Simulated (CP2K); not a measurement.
# HF/3-21G run of H3O+ (SMILES [OH3+]), part 2 of 2

CP2K 2026.2. Earlier steps stand in the parts before.

**3. The distorted shape at the same level**

The input, gas.inp:

```
&GLOBAL
   PROJECT_NAME gas
   RUN_TYPE ENERGY
   PRINT_LEVEL MEDIUM
&END

&FORCE_EVAL
   METHOD QS
   &DFT
      BASIS_SET_FILE_NAME ./3_21g.basis
      POTENTIAL_FILE_NAME POTENTIAL
      CHARGE 1
      MULTIPLICITY 1
      &QS
         METHOD GAPW
         EPS_DEFAULT 1.0E-10
      &END
      &MGRID
         CUTOFF 280
         REL_CUTOFF 50
         NGRIDS 4
      &END
      &POISSON
         PERIODIC NONE
         POISSON_SOLVER MULTIPOLE
      &END
      &SCF
         SCF_GUESS ATOMIC
         EPS_SCF 1.0E-07
         MAX_SCF 80
         ADDED_MOS 5
         &DIAGONALIZATION
            ALGORITHM STANDARD
         &END
         &MIXING
            METHOD DIRECT_P_MIXING
            ALPHA 0.4
         &END
      &END
      &XC
         &XC_FUNCTIONAL NONE
         &END
         &HF
            FRACTION 1
            &SCREENING
               EPS_SCHWARZ 1.0E-10
               SCREEN_ON_INITIAL_P F
            &END
            &INTERACTION_POTENTIAL
               POTENTIAL_TYPE COULOMB
            &END
            &MEMORY
               MAX_MEMORY 1050
            &END
         &END
      &END
      &PRINT
         &MOMENTS
            PERIODIC F
            REFERENCE COM
            MAX_MOMENT 1
         &END
         &MO ON
            ENERGIES T
            OCCUPATION_NUMBERS T
            NDIGITS 6
            &EACH
               QS_SCF 0
            &END
            ADD_LAST NUMERIC
         &END
         &LOWDIN ON
         &END
         &HIRSHFELD OFF
         &END
         &MO_MOLDEN ON
            NDIGITS 8
         &END
      &END
   &END
   &SUBSYS
      &CELL
         ABC [angstrom] 7.7 8.4 8.7
         PERIODIC NONE
      &END
      &COORD
         O      0.270577    -0.009973     0.054407
         H      0.307667     0.965167     0.122307
         H     -0.408890    -0.368290    -0.767380
         H      0.096467    -0.446723     0.912187
      &END
      &TOPOLOGY
         &CENTER_COORDINATES
         &END
      &END
      &KIND O
         BASIS_SET 3-21G
         POTENTIAL ALL
         LEBEDEV_GRID 194
         RADIAL_GRID 100
      &END
      &KIND H
         BASIS_SET 3-21G
         POTENTIAL ALL
         LEBEDEV_GRID 194
         RADIAL_GRID 100
      &END
   &END
&END
```

Started as:

```
OMP_NUM_THREADS=1 cp2k.psmp -i gas.inp -o gas.out
```

The program printed:

```text
CP2K| version string:                                       CP2K version 2026.2
 CP2K| Input file name                                                   gas.inp

 GLOBAL| Basis set file name                                       ./3_21g.basis
 GLOBAL| Potential file name                                           POTENTIAL
 GLOBAL| Coordinate file name                                      __STD_INPUT__
 GLOBAL| Method name                                                        CP2K
 GLOBAL| Project name                                                        gas
 GLOBAL| Run type                                                         ENERGY
 GLOBAL| FFT library                                                       FFTW3
 GLOBAL| Diagonalization library                                       ScaLAPACK
 GLOBAL| Global print level                                               MEDIUM
 GLOBAL| Total number of message passing processes                             1
 GLOBAL| Number of threads for this process                                    1
 GLOBAL| CPU model name                                                  UNKNOWN

 CELL| Volume [angstrom^3]:                                           562.716000
 CELL| Vector a [angstrom]:       7.700     0.000     0.000   |a| =     7.700000
 CELL| Vector b [angstrom]:       0.000     8.400     0.000   |b| =     8.400000
 CELL| Vector c [angstrom]:       0.000     0.000     8.700   |c| =     8.700000
 CELL| Angle (b,c), alpha [degree]:                                    90.000000
 CELL| Angle (a,c), beta  [degree]:                                    90.000000
 CELL| Angle (a,b), gamma [degree]:                                    90.000000
 CELL| Numerically orthorhombic:                                             YES
 CELL| Periodicity                                                          NONE

 GENERATE|  Preliminary Number of Bonds generated:                             0
 GENERATE|  Achieved consistency in connectivity generation.

 PW_GRID| Information for grid number                                          1
 PW_GRID| Cutoff [a.u.]                                                     42.1
 PW_GRID| spherical cutoff:                                                   NO
 PW_GRID|   Bounds   1              0      49                Points:          50
 PW_GRID|   Bounds   2              0      49                Points:          50
 PW_GRID|   Bounds   3              0      49                Points:          50
 PW_GRID| Volume element (a.u.^3)  0.3038E-01     Volume (a.u.^3)      3797.3958
 PW_GRID| Grid span                                                    HALFSPACE

 DFT| Spin restricted Kohn-Sham (RKS) calculation                            RKS
 DFT| Multiplicity                                                             1
 DFT| Number of spin states                                                    1
 DFT| Charge                                                                   1
 DFT| Self-interaction correction (SIC)                                       NO
 DFT| Cutoffs: density                                              1.000000E-10
 DFT|          gradient                                             1.000000E-10
 DFT|          tau                                                  1.000000E-10
 DFT|          cutoff_smoothing_range                               0.000000E+00
 DFT| XC density smoothing                                                  NONE
 DFT| XC derivatives                                                          PW

 FUNCTIONAL| NO EXCHANGE-CORRELATION FUNCTIONAL USED.

[... 194 lines left out ...]
                  Iteration          Convergence                     Energy [au]
[... 7 lines left out ...]
 Energy components [Hartree]           Total Energy ::          -74.031281182530
                                        Band Energy ::          -39.920289051823
                                     Kinetic Energy ::           73.884816982576
                                   Potential Energy ::         -147.916098165106
[... 1 line left out ...]
                                        Core Energy ::         -102.820993694956
                                          XC Energy ::           -7.803379059019
                                     Coulomb Energy ::           36.593091571444
[... 20 lines left out ...]
                  Iteration          Convergence                     Energy [au]
[... 5 lines left out ...]
 Energy components [Hartree]           Total Energy ::           -0.437281751812
                                        Band Energy ::           -0.206818678302
                                     Kinetic Energy ::            0.465028329920
                                   Potential Energy ::           -0.902310081732
[... 1 line left out ...]
                                        Core Energy ::           -0.494505624029
                                          XC Energy ::           -0.248733287014
                                     Coulomb Energy ::            0.305957159230
[... 19 lines left out ...]
  Step     Update method      Time    Convergence         Total energy    Change
[... 1 line left out ...]
  Decoupling Energy:                                               0.0986765634
[... 2 lines left out ...]
  Decoupling Energy:                                               0.0963935009
[... 1 line left out ...]
  Decoupling Energy:                                               0.0955586476
[... 1 line left out ...]
  Decoupling Energy:                                               0.0952266721
[... 1 line left out ...]
  Decoupling Energy:                                               0.0950798160
[... 1 line left out ...]
  Decoupling Energy:                                               0.0950074035
[... 1 line left out ...]
  Decoupling Energy:                                               0.0949032029
[... 1 line left out ...]
  Decoupling Energy:                                               0.0949059363
[... 1 line left out ...]
  Decoupling Energy:                                               0.0949084110
[... 1 line left out ...]
  Decoupling Energy:                                               0.0949037385
[... 1 line left out ...]
  Decoupling Energy:                                               0.0949037176
[... 1 line left out ...]
  Decoupling Energy:                                               0.0949037187
[... 1 line left out ...]
  Decoupling Energy:                                               0.0949037182
[... 1 line left out ...]
  Decoupling Energy:                                               0.0949037183
[... 2 lines left out ...]
  *** SCF run converged in    14 steps ***

  Electronic density on regular grids:         -7.7757588980        2.2242411020
  Core density on regular grids:                2.9999999994       -8.0000000006
  Hard and soft densities (Lebedev):           -9.0552747987       -6.8310201776
  Total Rho_soft + Rho1_hard - Rho1_soft      -10.0000135191
  Total charge density (r-space):              -7.0000135197
  Total Rho_soft + Rho0_soft (g-space):         0.9999864613

  Overlap energy of the core charge distribution:               0.00000005499381
  Self energy of the core charge distribution:                -77.14154210447671
  Core Hamiltonian energy:                                     -5.09803782157456
  Hartree energy:                                              22.33542282984973
  Exchange-correlation energy:                                  0.00000000000000
  Hartree-Fock Exchange energy:                                -8.92388636616371

  GAPW| Exc from hard and soft atomic rho1:                     0.00000000000000
  GAPW| local Eh = 1 center integrals:                         -7.04451271795582

  Total energy:                                               -75.87255612532726

 MO| EIGENVALUES AND OCCUPATION NUMBERS
 MO|
 MO|  Index      Eigenvalue [a.u.]        Eigenvalue [eV]             Occupation
 MO|      1             -20.904057            -568.828333               2.000000
 MO|      2              -1.763838             -47.996478               2.000000
 MO|      3              -1.113683             -30.304853               2.000000
[... 6 lines of this table left out ...]
 MO|     10               0.867598              23.608536               0.000000
 MO| Sum:                                                              10.000000
 MO| E(Fermi):           -0.925880 a.u.        -25.194489 eV
 MO| Band gap:            0.810152 a.u.         22.045350 eV

 !-----------------------------------------------------------------------------!
                     Mulliken Population Analysis

 #  Atom  Element  Kind  Atomic population                           Net charge
       1     O        1          8.667547                             -0.667547
       2     H        2          0.450987                              0.549013
       3     H        2          0.430480                              0.569520
       4     H        2          0.450985                              0.549015
 # Total charge                             10.000000                  1.000000

 !-----------------------------------------------------------------------------!

 LOWDIN POPULATION ANALYSIS

 #  Atom  Element  Kind  Atomic population                           Net charge
       1     O        1          8.204921                             -0.204921
       2     H        2          0.619236                              0.380764
       3     H        2          0.556597                              0.443403
       4     H        2          0.619247                              0.380753
 # Total charge                             10.000000                  1.000000

 ELECTRIC/MAGNETIC MOMENTS
  Reference Point [Bohr]              7.80065184      7.44617503      8.19670268
  Charges
    Electronic=    -10.00000000    Core=    11.00000000    Total=     1.00000000
  Dipoles are based on the traditional operator.
  Dipole moment [Debye]
    X= -0.2169219E+01 Y=  0.4519931E+00 Z=  0.2283128E+00  Total=      2.2275401

 ENERGY| Total FORCE_EVAL ( QS ) energy [hartree]            -75.872556125327264

 MEMORY| Estimated peak process memory [MiB]                                 370

 -------------------------------------------------------------------------------
 ----                             MULTIGRID INFO                            ----
 -------------------------------------------------------------------------------
 count for grid        1:            562          cutoff [a.u.]          140.00
 count for grid        2:             97          cutoff [a.u.]           46.67
 count for grid        3:             37          cutoff [a.u.]           15.56
 count for grid        4:              4          cutoff [a.u.]            5.19
 total gridlevel count  :            700

 -------------------------------------------------------------------------------
 -                                                                             -
 -                                T I M I N G                                  -
 -                                                                             -
 -------------------------------------------------------------------------------
 SUBROUTINE                       CALLS  ASD         SELF TIME        TOTAL TIME
                                MAXIMUM       AVERAGE  MAXIMUM  AVERAGE  MAXIMUM
 CP2K                                 1  1.0    0.008    0.008    2.167    2.167
 qs_energies                          1  2.0    0.000    0.000    1.979    1.979
 scf_env_do_scf                       1  3.0    0.000    0.000    1.870    1.870
 scf_env_do_scf_inner_loop           14  4.0    0.001    0.001    1.870    1.870
 fft_wrap_pw1pw2                    160  9.3    0.002    0.002    1.451    1.451
 fft_wrap_pw1pw2_140                 73 10.1    0.017    0.017    1.353    1.353
 qs_ks_update_qs_env                 14  5.0    0.000    0.000    1.242    1.242
 rebuild_ks_matrix                   14  6.0    0.000    0.000    1.242    1.242
 qs_ks_build_kohn_sham_matrix        14  7.0    0.002    0.002    1.242    1.242
 fft3d_s                            161 11.2    0.968    0.968    0.975    0.975
 qs_rho_update_rho_low               15  5.0    0.000    0.000    0.674    0.674
 calculate_rho_elec                  15  6.0    0.031    0.031    0.673    0.673
 density_rs2pw                       15  7.0    0.001    0.001    0.621    0.621
 sum_up_and_integrate                14  8.0    0.000    0.000    0.363    0.363
 integrate_v_rspace                  14  9.0    0.000    0.000    0.363    0.363
 -------------------------------------------------------------------------------

 -------------------------------------------------------------------------------
```

Wall time 2.4 s (1 thread of Arm Neoverse V1, shared host); peak memory 0.36 GiB.

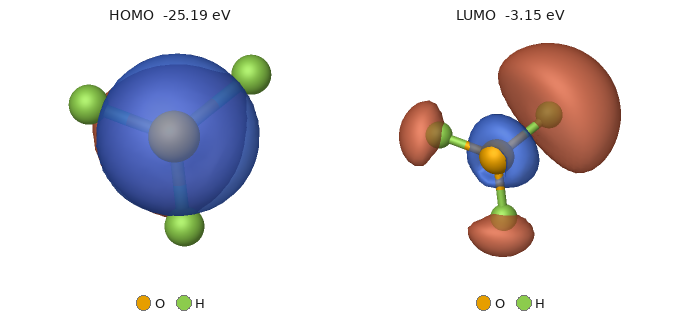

Frontier orbitals of this run, surfaces at ±0.2 Å^-3/2.

**4. What came out**

This closing draws on all 2 parts.

Level: HF/3-21G.

| quantity | value |
| --- | --- |
| first shape: total energy | -75.88522 Eh |
| first shape: HOMO energy | -25.72 eV |
| first shape: LUMO energy | -2.36 eV |
| first shape: HOMO–LUMO gap | 23.35 eV |
| distorted shape: total energy | -75.87256 Eh |
| distorted shape: HOMO energy | -25.19 eV |
| distorted shape: LUMO energy | -3.15 eV |
| distorted shape: HOMO–LUMO gap | 22.05 eV |
| energy change with the O1–H3 bond stretched from 0.978 to 1.125 Å | 0.345 eV |

What this shows: With the O1–H3 bond stretched from 0.978 to 1.125 Å the energy rises by 0.34 eV (33.2 kJ/mol). The first shape isn't relaxed at this level, so the change isn't measured from a minimum.
